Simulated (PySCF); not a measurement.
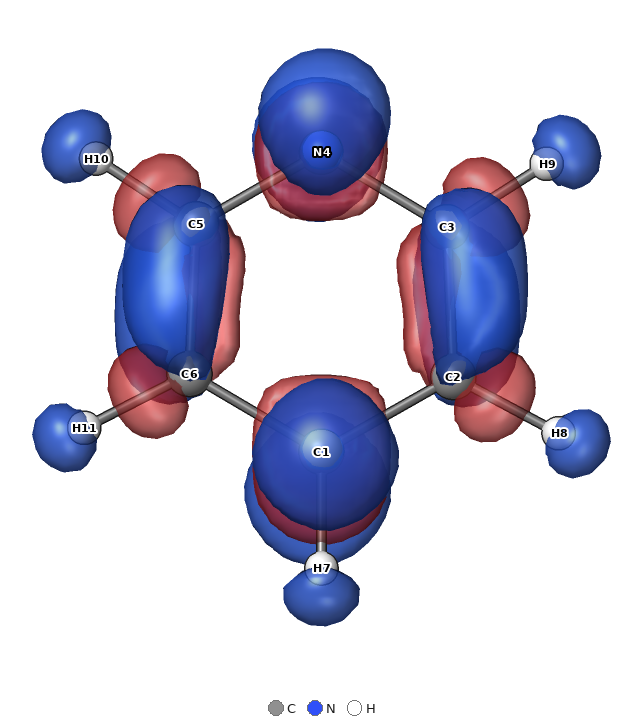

Figure 1: C5H5N, SMILES `c1ccncc1`. Fukui function f⁺ = ρ(N+1) − ρ(N) at fixed geometry, surfaces at ±0.03 e/Å³ (blue positive, red negative).

Level of theory: PBE0/6-31G* (PySCF), at a geometry from GFN2-xTB. No frequency check shows the geometry to be a minimum.

### Which atoms respond most to the addition of an electron?

f⁺ (Hirshfeld-condensed) is largest on C1 (0.16), N4 (0.16) and C3 and C5 (0.10 each); the vertical electron affinity is −1.71 eV (the stability of the anion's solution wasn't checked; negative, but this basis has no diffuse functions, so it doesn't show that the anion is unbound). Condensed values hint at sites of nucleophilic attack but needn't mark the atom that reacts. Shares this close don't rank the sites. Orbital relaxation makes it negative in places (0.20 e in all).

The PySCF run took 3.7 min on 1 thread of Arm Neoverse V1 (shared host), peak memory 0.59 GiB.
